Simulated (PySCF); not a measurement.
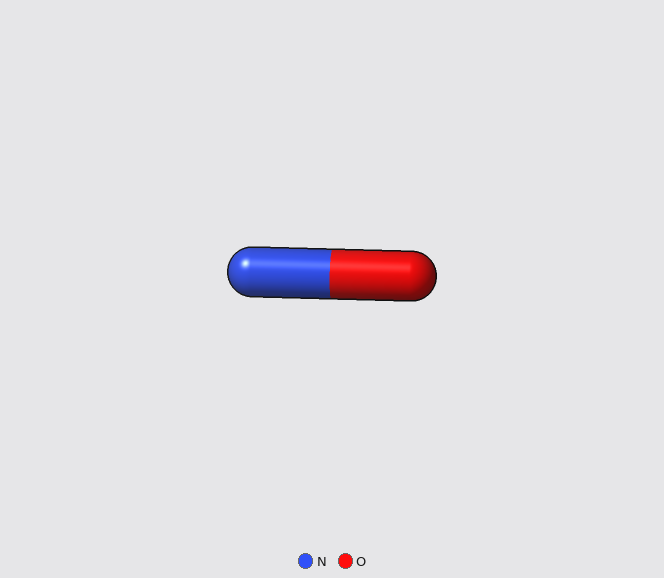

The picture comes from a calculation with PySCF.

A stick model of a molecule. Every bond is drawn as one stick, whatever its order.

State: charge +1, singlet.

Describe the molecule.

The species is NO(+). SMILES: `N#[O+]`. The point group is C∞v.

Timing: the PBE0-D3(BJ)/def2-SVP geometry optimisation behind this (2 atoms in its input) took 1.1 s of wall time on one thread (processor not recorded).
